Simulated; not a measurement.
## OH on Ir(100): change of the work function

Aim: the work function of Ir(100) at several coverages of OH (top site), and the dipole that each adsorbate carries.

Main program and level: unnamed code; plane-wave DFT, PBEsol, built-in PAW.

### 1. Starting point

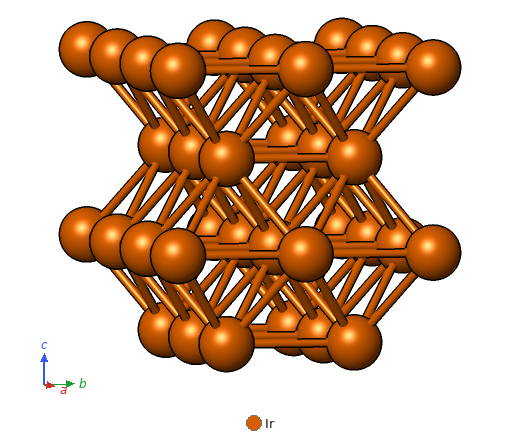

The cell as given, from the side, with the c axis up (iridium orange). 3×2×1 cells are drawn. Some periodic images of atoms are drawn too.

The cell holds 4 atoms: 4 Ir. Its edges and angles: a = 2.715 Å, b = 2.715 Å, c = 23.760 Å, α = 90.0°, β = 90.0°, γ = 90.0°. Vacuum lies along c.

As a file:

```cif
data_structure
_symmetry_space_group_name_H-M 'P 1'
_symmetry_Int_Tables_number 1
_cell_length_a 2.7153
_cell_length_b 2.7153
_cell_length_c 23.7600
_cell_angle_alpha 90.000
_cell_angle_beta 90.000
_cell_angle_gamma 90.000
_cell_volume 175.18
loop_
_atom_site_label
_atom_site_type_symbol
_atom_site_fract_x
_atom_site_fract_y
_atom_site_fract_z
_atom_site_occupancy
Ir1 Ir 0.50000 0.50000 0.37879 1
Ir2 Ir 0.00000 0.00000 0.45960 1
Ir3 Ir 0.50000 0.50000 0.54040 1
Ir4 Ir 0.00000 0.00000 0.62121 1
```

### 2. The clean slab

The bare slab comes first, as the zero from which every change is counted. The two lowest layers are held at bulk places and the upper ones relax. The dipole correction removes the false field that a one-sided slab makes across the periodic vacuum, so each face gets a flat vacuum level of its own.

Contents of input.yaml:

```yaml
crystal:
  lattice:
    - [2.7152900398, 0.0, 0.0]
    - [0.0, 2.7152900398, 0.0]
    - [0.0, 0.0, 23.76]
  atoms:
    - { symbol: Ir, position: [0.5, 0.5, 0.3787878788] }
    - { symbol: Ir, position: [0.0, 0.0, 0.4595959596] }
    - { symbol: Ir, position: [0.5, 0.5, 0.5404040404] }
    - { symbol: Ir, position: [0.0, 0.0, 0.6212121212] }
kpoints:
  mp_grid: { grid: [11, 11, 1] }
hamiltonian:
  xc: pbesol
scf:
  occupations: { method: fermi_dirac, width: 0.1 }
  convergence: { dr2_threshold: 1.0e-08 }
efield:
  axis: 3
  dipole_correction: true
  ramp_position: 0.97
  ramp_width: 0.06
relax:
  f_tol: 0.02
  max_steps: 60
  constraints: [{ sites: [0, 1] }]
output:
  write_potential: true
  write_density: true
  volumetric_format: npy
```

Started as:

```console
$ dft run input.yaml --threads 4 --pin off --max-ram 12288MiB --backend cpu --events-out ev --progress --plain --runs-dir out
```

Numbers of over 12 decimals in the logs are rounded to 6 here.

Output:

```text
Engine: dft, aarch64-unknown-linux-gnu
Pseudopotentials: kind: paw
Pseudopotential: Ir, paw, valence charge 17, recommended cutoff 420 eV (normal), Ir.paw
Functional definition: PBEsol
  exchange = pbesol_x
  correlation = pbesol_c
Crystal: 4 atoms, lattice volume = 175.178 Å³
Basis set: ecut = 420 eV, 3491 PW (Γ), exchange–correlation on 40×40×320 points (8 copies of the dense FFT grid, shifted against one another)
Bands: 41, of which v1, the nominal top of the filled ones, is band 34 counted from 1 (33 counted from 0)
Symmetry: 8 space group operations
k-points: 21 of 121
Non-local potential: Ir, projectors of the file, l = 0: 3, l = 1: 2, l = 2: 2, l = 3: 1
PAW form: soft (Blöchl's): semilocal exchange-correlation on the pseudo side does not see the compensation charge
PAW frozen core: Ir, regenerated for the run's functional, and the local potential with it (the file was generated under x = pbe(κ = 0.804, μ = 0.219515), c = pbe(β = 0.066725))
PAW one-centre angular grid: Ir, 590 points (default); XC on 64 Gauss nodes
Initial density: superposition of atomic densities (neutral atoms: chi_scale 0, normalization atom), corrected by the library's trained network
Initial wavefunctions: pseudopotential atomic-orbital guess
Functional: x = pbesol(κ = 0.804, μ = 0.123457), c = pbesol(β = 0.046)
SCF iter   1: F=—  HF=-47193.011029 eV  |F-HF|=—  |Δ(HF+E_count)|=         —  Δρ=7.74e-3  dr2=5.87e-1  ethr=1.77e-3  p=0.000 e·Å  D=3.95e-14 V/Å  ΔV_dip=-0.00 eV  dr2_dipole=6.54e-9  V_vac-E_F(+/−)=5.26/5.26 eV  ⟨swp⟩=8.0  Hψ=3900  notcnv=0
efield: sawtooth ramp at fractional position 0.9700 (set: `efield.ramp_position`, or a place that a band, a saddle search or an elastic batch's reference lends), width 0.0600; the density the first Hamiltonian is built on has a dipole p = 0.000 e·Å; the dipole correction subtracts the counter field D = 3.95e-14 V/Å, which shifts the + side's vacuum level by -0.00 eV against the − side's; the planar-averaged density in the ramp window peaks in size at 9.4e-7 e/Å³
preconditioner: auto → LDOS  [metal: Δε(μ)=0.015 eV  Ē_g=5.990 eV  σ=0.100 eV  W_gap=0.04  n_scr=28 (ndim 8)  ℏωp=16.8 eV  f_vac=0.604  D(μ)=5.48/eV (n_scr^D=36)  β→1.0]
SCF iter   2: F=—  HF=-47192.984144 eV  |F-HF|=—  |Δ(HF+E_count)|=   2.69e-2  Δρ=4.00e-3  dr2=3.87e-2  ethr=8.63e-4  p=-0.000 e·Å  D=-4.38e-5 V/Å  ΔV_dip=0.00 eV  dr2_dipole=2.83e-9  V_vac-E_F(+/−)=5.61/5.61 eV  ⟨swp⟩=2.6  Hψ=1361  notcnv=0  defer=1
SCF iter   3: F=—  HF=-47192.983828 eV  |F-HF|=—  |Δ(HF+E_count)|=   3.15e-4  Δρ=2.55e-3  dr2=2.41e-2  ethr=5.69e-5  p=-0.000 e·Å  D=-7.10e-6 V/Å  ΔV_dip=0.00 eV  dr2_dipole=9.50e-9  V_vac-E_F(+/−)=5.58/5.58 eV  ⟨swp⟩=3.4  Hψ=1957  notcnv=0  defer=1
SCF iter   4: F=—  HF=-47192.979297 eV  |F-HF|=—  |Δ(HF+E_count)|=   4.53e-3  Δρ=3.58e-4  dr2=3.49e-4  ethr=3.55e-5  p=-0.000 e·Å  D=-1.17e-5 V/Å  ΔV_dip=0.00 eV  dr2_dipole=4.58e-9  V_vac-E_F(+/−)=5.64/5.64 eV  ⟨swp⟩=2.0  Hψ=1257  notcnv=0  defer=1
SCF iter   5: F=—  HF=-47192.979305 eV  |F-HF|=—  |Δ(HF+E_count)|=   8.15e-6  Δρ=1.47e-4  dr2=1.21e-4  ethr=5.14e-7  p=-0.000 e·Å  D=-7.26e-6 V/Å  ΔV_dip=0.00 eV  dr2_dipole=1.86e-9  V_vac-E_F(+/−)=5.65/5.65 eV  ⟨swp⟩=3.0  Hψ=1689  notcnv=0  defer=1
SCF iter   6: F=—  HF=-47192.979302 eV  |F-HF|=—  |Δ(HF+E_count)|=   3.20e-6  Δρ=9.79e-5  dr2=2.61e-5  ethr=1.79e-7  p=-0.000 e·Å  D=-2.91e-6 V/Å  ΔV_dip=0.00 eV  dr2_dipole=1.08e-10  V_vac-E_F(+/−)=5.67/5.67 eV  ⟨swp⟩=2.1  Hψ=1285  notcnv=0  defer=1
SCF iter   7: F=—  HF=-47192.979352 eV  |F-HF|=—  |Δ(HF+E_count)|=   4.97e-5  Δρ=2.18e-5  dr2=1.12e-6  ethr=3.84e-8  p=-0.000 e·Å  D=-9.50e-7 V/Å  ΔV_dip=0.00 eV  dr2_dipole=8.85e-13  V_vac-E_F(+/−)=5.67/5.67 eV  ⟨swp⟩=2.0  Hψ=1229  notcnv=0  defer=1
SCF iter   8: F=—  HF=-47192.979349 eV  |F-HF|=—  |Δ(HF+E_count)|=   2.73e-6  Δρ=6.71e-6  dr2=1.46e-7  ethr=1.65e-9  p=-0.000 e·Å  D=-3.36e-7 V/Å  ΔV_dip=0.00 eV  dr2_dipole=2.32e-13  V_vac-E_F(+/−)=5.68/5.68 eV  ⟨swp⟩=2.8  Hψ=1746  notcnv=0  defer=1
SCF iter   9: F=-47192.979349 eV  HF=-47192.979349 eV  |F-HF|=3.50e-8  |Δ(HF+E_count)|=   1.66e-7  Δρ=2.37e-6  dr2=8.88e-9  ethr=1.47e-11  p=-0.000 e·Å  D=-1.27e-7 V/Å  ΔV_dip=0.00 eV  dr2_dipole=4.16e-13  V_vac-E_F(+/−)=5.68/5.68 eV  ⟨swp⟩=9.1  Hψ=7127  notcnv=0
SCF 1 converged in 9 iterations: F = -47192.979349 eV  dr2 = 8.88e-9
  greatest PAW one-centre occupation: 1.000 electrons in one spin orbital (limit 2), on the Ir atom at site 1 (counted from 0), in its partial waves of l = 0
relax step   1: F+E_penalty+E_count = -47192.97934924 eV  Δ(F+E_penalty+E_count) = +0.000e0 eV  max|allowed force component| = 1.064e0 eV/Å  Δτ_max = 0.0000 Å  (9 SCF iters, accepted)
Initial density: handed on by an earlier stage of this run
Initial wavefunctions: those handed on with the density
iter 1 solved again at ethr=2.36e-3 eV; its pass at ethr=3.10e-3 eV (dr2=1.60e0 eV) is discarded
SCF iter   1: F=—  HF=-47193.022890 eV  |F-HF|=—  |Δ(HF+E_count)|=         —  Δρ=1.08e-2  dr2=1.43e0  ethr=2.36e-3  p=-0.000 e·Å  D=-3.40e-7 V/Å  ΔV_dip=0.00 eV  dr2_dipole=4.43e-1  V_vac-E_F(+/−)=5.63/5.63 eV  ⟨swp⟩=1.2  Hψ=3442  notcnv=0
efield: sawtooth ramp at fractional position 0.9700 (set: `efield.ramp_position`, or a place that a band, a saddle search or an elastic batch's reference lends), width 0.0600; the density the first Hamiltonian is built on has a dipole p = -0.000 e·Å; the dipole correction subtracts the counter field D = -3.40e-7 V/Å, which shifts the + side's vacuum level by +0.00 eV against the − side's; the planar-averaged density in the ramp window peaks in size at 2.2e-6 e/Å³
preconditioner: auto → LDOS  [metal: Δε(μ)=0.008 eV  Ē_g=6.284 eV  σ=0.100 eV  W_gap=0.02  n_scr=28 (ndim 8)  ℏωp=16.8 eV  f_vac=0.612  D(μ)=5.50/eV (n_scr^D=38)  β→1.0]
SCF iter   2: F=—  HF=-47192.993712 eV  |F-HF|=—  |Δ(HF+E_count)|=   2.92e-2  Δρ=3.73e-3  dr2=7.17e-2  ethr=2.11e-3  p=0.004 e·Å  D=4.04e-3 V/Å  ΔV_dip=-0.10 eV  dr2_dipole=6.16e-3  V_vac-E_F(+/−)=5.60/5.69 eV  ⟨swp⟩=2.0  Hψ=1247  notcnv=0
SCF iter   3: F=—  HF=-47192.986773 eV  |F-HF|=—  |Δ(HF+E_count)|=   6.94e-3  Δρ=2.40e-3  dr2=2.26e-2  ethr=1.05e-4  p=0.000 e·Å  D=5.11e-4 V/Å  ΔV_dip=-0.01 eV  dr2_dipole=4.89e-5  V_vac-E_F(+/−)=5.66/5.67 eV  ⟨swp⟩=2.5  Hψ=1588  notcnv=0
SCF iter   4: F=—  HF=-47192.980738 eV  |F-HF|=—  |Δ(HF+E_count)|=   6.03e-3  Δρ=5.40e-4  dr2=1.11e-3  ethr=3.32e-5  p=0.002 e·Å  D=1.71e-3 V/Å  ΔV_dip=-0.04 eV  dr2_dipole=3.12e-6  V_vac-E_F(+/−)=5.64/5.68 eV  ⟨swp⟩=2.6  Hψ=1545  notcnv=0
[...]
SCF iter   2: F=—  HF=-47193.040754 eV  |F-HF|=—  |Δ(HF+E_count)|=   8.10e-3  Δρ=1.85e-3  dr2=1.98e-2  ethr=1.72e-4  p=-0.001 e·Å  D=-6.41e-4 V/Å  ΔV_dip=0.02 eV  dr2_dipole=2.90e-3  V_vac-E_F(+/−)=5.69/5.68 eV  ⟨swp⟩=2.0  Hψ=1227  notcnv=0
SCF iter   3: F=—  HF=-47193.040055 eV  |F-HF|=—  |Δ(HF+E_count)|=   6.99e-4  Δρ=1.46e-3  dr2=7.92e-3  ethr=8.77e-6  p=0.000 e·Å  D=5.12e-4 V/Å  ΔV_dip=-0.01 eV  dr2_dipole=5.14e-5  V_vac-E_F(+/−)=5.67/5.69 eV  ⟨swp⟩=2.9  Hψ=1823  notcnv=0
SCF iter   4: F=—  HF=-47193.037738 eV  |F-HF|=—  |Δ(HF+E_count)|=   2.32e-3  Δρ=1.99e-4  dr2=1.33e-4  ethr=3.50e-6  p=0.000 e·Å  D=6.83e-5 V/Å  ΔV_dip=-0.00 eV  dr2_dipole=3.81e-6  V_vac-E_F(+/−)=5.68/5.68 eV  ⟨swp⟩=2.3  Hψ=1622  notcnv=0
SCF iter   5: F=—  HF=-47193.037730 eV  |F-HF|=—  |Δ(HF+E_count)|=   8.07e-6  Δρ=6.93e-5  dr2=1.30e-5  ethr=5.89e-8  p=0.000 e·Å  D=3.42e-4 V/Å  ΔV_dip=-0.01 eV  dr2_dipole=1.28e-7  V_vac-E_F(+/−)=5.67/5.68 eV  ⟨swp⟩=2.8  Hψ=1663  notcnv=0
SCF iter   6: F=—  HF=-47193.037776 eV  |F-HF|=—  |Δ(HF+E_count)|=   4.65e-5  Δρ=2.15e-5  dr2=1.98e-6  ethr=5.73e-9  p=0.001 e·Å  D=5.32e-4 V/Å  ΔV_dip=-0.01 eV  dr2_dipole=1.32e-8  V_vac-E_F(+/−)=5.67/5.68 eV  ⟨swp⟩=3.0  Hψ=1788  notcnv=0
SCF iter   7: F=—  HF=-47193.037777 eV  |F-HF|=—  |Δ(HF+E_count)|=   1.24e-6  Δρ=7.78e-6  dr2=2.43e-7  ethr=8.76e-10  p=0.001 e·Å  D=6.16e-4 V/Å  ΔV_dip=-0.01 eV  dr2_dipole=4.27e-9  V_vac-E_F(+/−)=5.67/5.68 eV  ⟨swp⟩=2.7  Hψ=1531  notcnv=0
SCF iter   8: F=—  HF=-47193.037777 eV  |F-HF|=—  |Δ(HF+E_count)|=   3.11e-8  Δρ=2.67e-6  dr2=2.38e-8  ethr=1.07e-10  p=0.001 e·Å  D=6.74e-4 V/Å  ΔV_dip=-0.02 eV  dr2_dipole=6.84e-9  V_vac-E_F(+/−)=5.67/5.68 eV  ⟨swp⟩=3.2  Hψ=1694  notcnv=0
SCF iter   9: F=-47193.037777 eV  HF=-47193.037777 eV  |F-HF|=8.77e-9  |Δ(HF+E_count)|=   7.49e-8  Δρ=9.08e-7  dr2=4.83e-9  ethr=4.42e-12  p=0.001 e·Å  D=6.95e-4 V/Å  ΔV_dip=-0.02 eV  dr2_dipole=3.22e-10  V_vac-E_F(+/−)=5.67/5.68 eV  ⟨swp⟩=10.8  Hψ=6330  notcnv=0
SCF 3 converged in 9 iterations: F = -47193.037777 eV  dr2 = 4.83e-9
relax step   3: F+E_penalty+E_count = -47193.03777743 eV  Δ(F+E_penalty+E_count) = -5.724e-2 eV  max|allowed force component| = 1.109e-1 eV/Å  Δτ_max = 0.0936 Å  (9 SCF iters, accepted)
SCF iter   1: F=—  HF=-47193.038186 eV  |F-HF|=—  |Δ(HF+E_count)|=         —  Δρ=3.65e-4  dr2=1.01e-3  ethr=2.03e-5  p=0.001 e·Å  D=6.95e-4 V/Å  ΔV_dip=-0.02 eV  dr2_dipole=2.77e-4  V_vac-E_F(+/−)=5.67/5.69 eV  ⟨swp⟩=2.0  Hψ=1668  notcnv=0  defer=1
efield: sawtooth ramp at fractional position 0.9700 (set: `efield.ramp_position`, or a place that a band, a saddle search or an elastic batch's reference lends), width 0.0600; the density the first Hamiltonian is built on has a dipole p = 0.001 e·Å; the dipole correction subtracts the counter field D = 6.95e-4 V/Å, which shifts the + side's vacuum level by -0.02 eV against the − side's; the planar-averaged density in the ramp window peaks in size at 2.2e-6 e/Å³
preconditioner: auto → LDOS  [metal: Δε(μ)=0.036 eV  Ē_g=6.139 eV  σ=0.100 eV  W_gap=0.09  n_scr=28 (ndim 8)  ℏωp=16.8 eV  f_vac=0.607  D(μ)=5.64/eV (n_scr^D=38)  β→1.0]
SCF iter   2: F=—  HF=-47193.038158 eV  |F-HF|=—  |Δ(HF+E_count)|=   2.77e-5  Δρ=1.82e-4  dr2=1.21e-4  ethr=1.48e-6  p=0.001 e·Å  D=5.84e-4 V/Å  ΔV_dip=-0.01 eV  dr2_dipole=3.82e-7  V_vac-E_F(+/−)=5.67/5.68 eV  ⟨swp⟩=2.0  Hψ=1402  notcnv=0  defer=1
SCF iter   3: F=—  HF=-47193.038128 eV  |F-HF|=—  |Δ(HF+E_count)|=   2.97e-5  Δρ=4.38e-5  dr2=7.95e-6  ethr=1.78e-7  p=0.001 e·Å  D=6.73e-4 V/Å  ΔV_dip=-0.02 eV  dr2_dipole=7.97e-7  V_vac-E_F(+/−)=5.67/5.68 eV  ⟨swp⟩=2.6  Hψ=1490  notcnv=0  defer=1
SCF iter   4: F=—  HF=-47193.038163 eV  |F-HF|=—  |Δ(HF+E_count)|=   3.51e-5  Δρ=1.35e-5  dr2=6.33e-7  ethr=1.17e-8  p=0.001 e·Å  D=6.81e-4 V/Å  ΔV_dip=-0.02 eV  dr2_dipole=8.09e-8  V_vac-E_F(+/−)=5.67/5.68 eV  ⟨swp⟩=2.9  Hψ=1582  notcnv=0  defer=1
SCF iter   5: F=—  HF=-47193.038163 eV  |F-HF|=—  |Δ(HF+E_count)|=   1.30e-7  Δρ=3.44e-6  dr2=2.99e-8  ethr=9.31e-10  p=0.001 e·Å  D=6.89e-4 V/Å  ΔV_dip=-0.02 eV  dr2_dipole=2.48e-10  V_vac-E_F(+/−)=5.67/5.68 eV  ⟨swp⟩=2.2  Hψ=1309  notcnv=0  defer=1
SCF iter   6: F=-47193.038163 eV  HF=-47193.038163 eV  |F-HF|=1.69e-8  |Δ(HF+E_count)|=   9.49e-8  Δρ=1.29e-6  dr2=6.58e-9  ethr=1.47e-11  p=0.001 e·Å  D=7.00e-4 V/Å  ΔV_dip=-0.02 eV  dr2_dipole=4.00e-10  V_vac-E_F(+/−)=5.67/5.68 eV  ⟨swp⟩=11.0  Hψ=6703  notcnv=0
SCF 4 converged in 6 iterations: F = -47193.038163 eV  dr2 = 6.58e-9
relax step   4: F+E_penalty+E_count = -47193.03816344 eV  Δ(F+E_penalty+E_count) = -3.860e-4 eV  max|allowed force component| = 2.922e-3 eV/Å  Δτ_max = 0.0047 Å  (6 SCF iters, accepted)
NSCF: frozen V_eff on 21 k-points
the band table was solved once a step of the walk had ended and its energy, with any forces and stress, was formed, with the checks that follow a solve (4200 applications of the Hamiltonian). They found nothing against the state; the energy, forces and stress were not computed again (output.eigenvalues in the input reference)
WARN: The output density's exchange-correlation potential varies sharply where the density is thin. Do not read a vacuum level from v_tot or v_xc, or from such a field of the output density. On a cell that repeats whose density bears no net charge and no dipole along the vacuum's axis use v_es (v_loc + v_h of the components); under efield.dipole_correction with no amplitude use v_es + v_field, which holds any externa [...]
SCF converged after 6 iterations
Free energy (F): -47193.038163 eV
Harris-Foulkes:  -47193.038163 eV  (|F-HF|=1.69e-8)
Internal energy: -47192.855794 eV  (E = F + TS)
E sigma→0 (E₀):  -47192.946979 eV
Entropy (-TS):   -0.182369 eV (-45.592 meV/atom)
Fermi energy:    4.407858 eV
Dipole field:    D = 0.000729 V/Å  (p = 0.000706 e·Å, saw-weighted, corrected)
Work function:   Φ+ = 5.6651 eV   Φ− = 5.6824 eV
Levels:          The Fermi level and band energies are counted from a zero that moves with the ramp; work functions are not
--- Per-component energies (eV) ---
  E_band       = -1755.240704
  E_kinetic    = 2486.207778
  E_local      = -110353.645532  (includes V_loc(G=0)·N_el)
  E_nonlocal   = 305.598701
  E_hartree    = 53968.499904
  E_xc         = -1060.808581
  E_vxc        = -1191.846336  (∫ρ·V_xc dr)
  E_paw        = -36355.173102  (= ΣΔE_a)
  E_vpaw       = -938.538641  (= ΣTr[D̂ρ^β])
  E_aug_tail   = 0.000219  (compensation charges beyond the density's cutoff)
  E_efield     = 0.000000  (sawtooth field / dipole correction)
  E_vefield    = 0.001176  (∫n·V_field dr)
  E_ewald      = 43815.403680
  E_core_change = 1.061139  (= ΣΔE_core)
  E_smearing   = -0.182369  (= −TS)
  E_closure    = 0.000000  (closes the sum)
  Σ components = -47193.038163   (vs F -47193.038163, Δ=0.00e0)
--- Forces (eV/Å), atoms counted from 1 ---
  atom   1  Ir     0.00000000     0.00000000     1.06556563
  atom   2  Ir    -0.00000000     0.00000000    -1.06921600
  atom   3  Ir     0.00000000     0.00000000     0.00292220
  atom   4  Ir     0.00000000     0.00000000     0.00072725
  max |Σ_I F_I| component: 9.25e-7 eV/Å
--- Band table (eV; the first three rows and the last of 21) ---
  k-point 0: bands = [... 30 lower, 3.1451, 3.3943, 4.2130, 4.2928, 4.2928, 4.5535, 5.2023, 5.4797, ... 3 higher]
  k-point 1: bands = [... 30 lower, 3.1670, 3.3429, 3.4273, 3.6566, 4.4935, 4.6951, 4.9246, 5.3089, ... 3 higher]
  k-point 2: bands = [... 30 lower, 2.9046, 3.1796, 3.2840, 3.3308, 4.2579, 4.5362, 4.5987, 5.2849, ... 3 higher]
  k-point 20: bands = [... 30 lower, 4.8578, 4.9353, 5.3521, 5.6654, 6.1923, 6.4154, 7.2620, 8.6191, ... 3 higher]
--- Relaxed structure (4 steps of the walk, 4 accepted, 0 SCFs on fresh bases) ---
  F+E_penalty+E_count = -47193.03816344 eV   max|allowed force component| = 2.922e-3 eV/Å
  atoms:
    - { symbol: Ir, position: [0.5, 0.5, 0.3787878788] }
    - { symbol: Ir, position: [0.0, 0.0, 0.4595959596] }
    - { symbol: Ir, position: [0.5, 0.5, 0.540612] }
    - { symbol: Ir, position: [0, 0.0, 0.617014] }
```

The job ended after 13 s (4 threads of Arm Neoverse V2, shared host; peak memory 0.49 GiB).

The steps of the relaxation:

| step | energy less that of the first step (eV) | largest force component (eV/Å) |
| --- | --- | --- |
| 1 | 0.0000 | 1.0644 |
| 2 | -0.0012 | 1.3071 |
| 3 | -0.0584 | 0.1109 |
| 4 | -0.0588 | 0.0029 |

The run keeps the 8 symmetry operations that it works with, so distortions that break them were not tested.

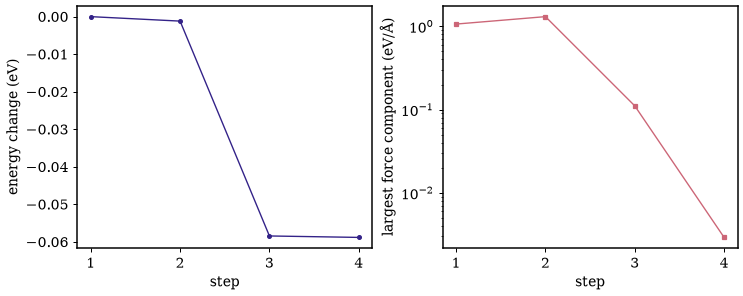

Energy and largest force along the relaxation.

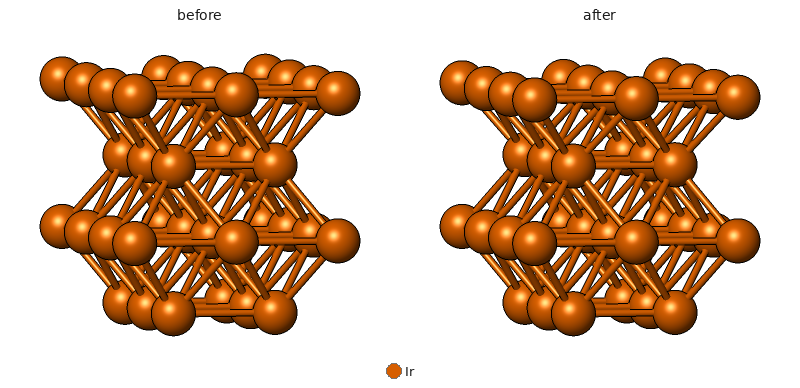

The structure before and after the relaxation, drawn at the same scale.

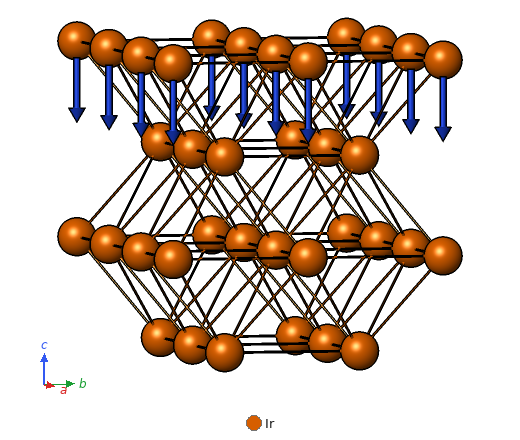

Displacements in the relaxation, exaggerated; the longest in the cell stands for 0.10 Å. 3×2×1 cells are drawn. Some periodic images of atoms are drawn too.

The atoms that moved most (Å):

| atom | dx | dy | dz | length |
| --- | --- | --- | --- | --- |
| Ir4 | 0.000 | 0.000 | -0.100 | 0.100 |

Final coordinates:

```xyz
4
Lattice="2.7153 0.0000 0.0000 0.0000 2.7153 0.0000 0.0000 0.0000 23.7600" Properties=species:S:1:pos:R:3
Ir    1.3576    1.3576    9.0000
Ir    0.0000    0.0000   10.9200
Ir    1.3576    1.3576   12.8449
Ir    0.0000    0.0000   14.6602
```

Numbers from this step:

| Quantity | Value |
| --- | --- |
| energy at zero smearing | -47192.9470 eV |
| work function, upper face | 5.665 eV |
| dipole along the normal | 7.06e-4 e·Å |

Running mean over 1.92 Å of the planar mean; the ramp of the sawtooth is left out. The electron's electrostatic potential energy less the Fermi level by z:

| z (Å) | electron's electrostatic potential energy less the Fermi level (eV) |
| --- | --- |
| 3 | 5.68 |
| 4 | 5.68 |
| 5 | 5.68 |
| 6 | 5.63 |
| 7 | 4.87 |
| 8 | -3.39 |
| 9 | -12.2 |
| 10 | -13.1 |
| 11 | -13.4 |
| 12 | -13.5 |
| 13 | -13.9 |
| 14 | -14.3 |
| 15 | -10.9 |
| 16 | 0.756 |
| 17 | 5.34 |
| 18 | 5.65 |
| 19 | 5.66 |
| 20 | 5.67 |

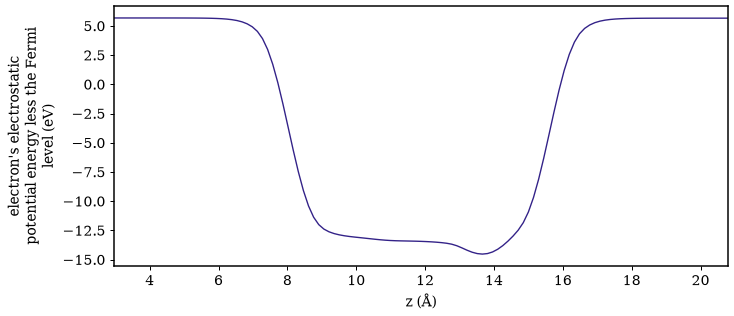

Electron's electrostatic potential energy less the Fermi level, plotted against z.

The relaxation took 4 steps and lowered the energy by 0.059 eV; the largest force on the free atoms ends at 0.0029 eV/Å.

The work function of the upper face is 5.67 eV.

(Continued in part 2 of 5.)

[Logs are printed without paths, hosts, clocks, repeated set-up lines and the standing remarks that a program may print on its own settings, such as how far it seeks lower states.]

[Hosts, paths, dates, database ids (printed as entryN), source tags and the programs' standing remarks are cut or masked in the printed files.]

[Maps of the electrostatic potential energy from the program leave out the sawtooth potential of an applied field or a dipole correction, so their vacuum need not be flat; planar profiles and work functions include it.]
